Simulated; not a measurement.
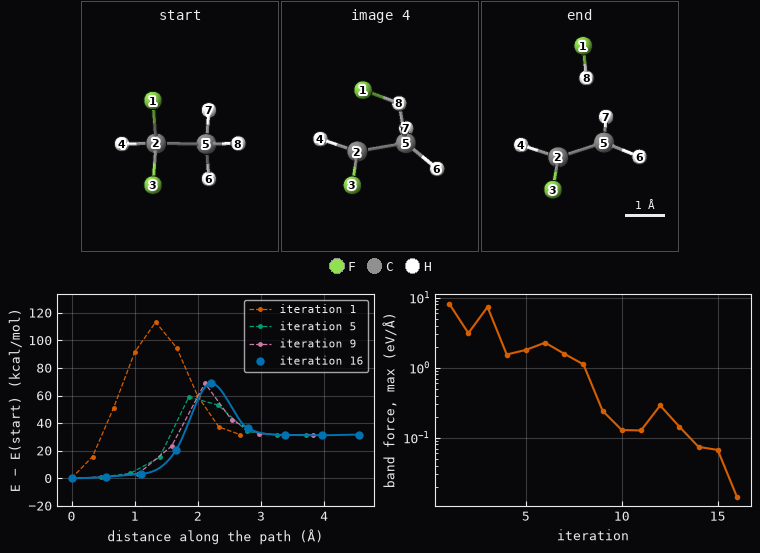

A search for the minimum-energy path of C2H4F2 by the nudged elastic band. Images are numbered from 0 (start) to 8 (end). The plot follows the band through its iterations. The picture is a ball-and-stick view, seen at a tilt.

These are results of RKS PBE0-D4/def2-SVP, not measurements.

Input file:
```yaml
crystal:
  periodic: [false, false, false]
  atoms:
    - {symbol: F, position_ang: [-1.261191, -0.951579, -0.696926]}
    - {symbol: C, position_ang: [-0.350257, 0.056173, -0.619529]}
    - {symbol: F, position_ang: [0.533978, -0.127746, -1.637230]}
    - {symbol: H, position_ang: [-0.881260, 0.994673, -0.811018]}
    - {symbol: C, position_ang: [0.358815, 0.015229, 0.698450]}
    - {symbol: H, position_ang: [1.098790, 0.815004, 0.745758]}
    - {symbol: H, position_ang: [-0.358812, 0.145545, 1.509286]}
    - {symbol: H, position_ang: [0.859939, -0.947299, 0.811208]}
basis:
  gaussian: {orbitals: def2-SVP}
hamiltonian: {xc: pbe0, dispersion: d4}
neb:
  images: 7
  climbing: true
  max_iterations: 60
  initial_path: linear
  final_atoms:
    - {symbol: F, position_ang: [-0.712750, -2.308646, 0.104667]}
    - {symbol: C, position_ang: [-0.123951, 0.759273, -0.562086]}
    - {symbol: F, position_ang: [0.559885, 0.788724, -1.700987]}
    - {symbol: H, position_ang: [-1.173416, 0.994237, -0.705925]}
    - {symbol: C, position_ang: [0.445941, 0.470864, 0.595289]}
    - {symbol: H, position_ang: [1.505638, 0.260563, 0.666576]}
    - {symbol: H, position_ang: [-0.152317, 0.485987, 1.496303]}
    - {symbol: H, position_ang: [-0.349030, -1.451002, 0.106162]}
```

Launched with:
```bash
dft run in.yaml --threads 2 --pin off --events-out ev --progress --plain --max-ram 4352MiB
```

> How did the profile develop, and is the result final?

The run is converged, with reservations. The band converged in 16 iterations. The largest component of the band force went from 8.2 to 0.014 eV/Å. The climbing image converged on the top of the path. Its curvatures weren't checked. The largest force component is 0.56 eV/Å at the start and 0.60 eV/Å at the end; unless such forces sit on atoms held in place, that end is no minimum, and the barrier measured from it can be far off. The first iteration put the highest image at 113.2 kcal/mol. The energy climbs by 68.9 kcal/mol to image 4 and then falls by 37.2 kcal/mol, so the end point sits at +31.7 kcal/mol.

The run took 4.8 min on 2 threads of Arm Neoverse N1, on a shared host.
